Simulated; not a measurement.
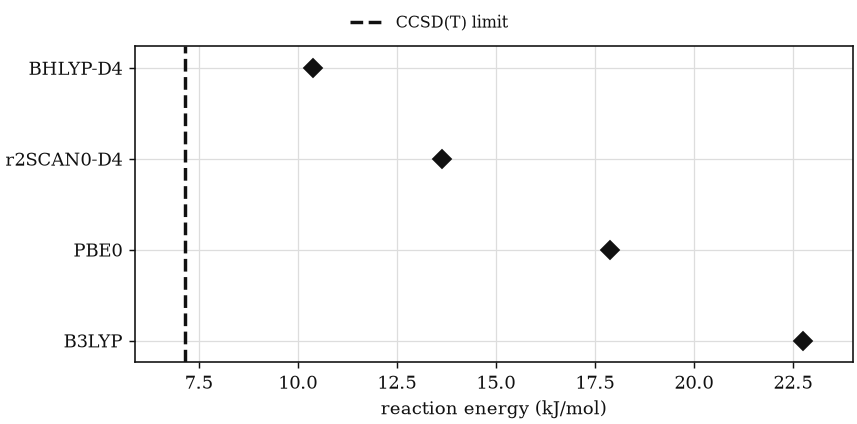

Electronic reaction energy of GeF₂ ([F][Ge][F]) [singlet] + SiH₄O (O[SiH3]) → GeSiH₃OF ([F][Ge][O][SiH3]) [singlet] + HF (F) (SMILES in brackets) at several levels (functionals in def2-TZVPP unless a basis is named), isolated molecules at PBE0-D4 triple-zeta geometries, minima by their frequencies, no zero-point or thermal terms. The line is frozen-core CCSD(T) at the basis limit (MP2 extrapolated from triple and quadruple zeta, plus CCSD(T) less MP2 in a smaller set). No dispersion term is added to PBE0 and B3LYP.

> What do zero-point energy and temperature add?

Zero-point change −3.7 kJ/mol; at 298.15 K and 1 bar the CCSD(T) limit plus thermal terms gives an enthalpy of reaction of 6.7 and a free energy of 9.8 kJ/mol (harmonic PBE0-D4 modes, ideal gas).

> Which level comes closest to the line (CCSD(T) limit), and which misses most?

Closest BHLYP-D4 (10.4 kJ/mol), against 7.1 kJ/mol; farthest B3LYP (22.8 kJ/mol).

Known limits of this run: no scalar relativity up to krypton; outer-core shells are correlated without core-valence functions, which makes the correlated values less sure; one conformer of each flexible molecule.
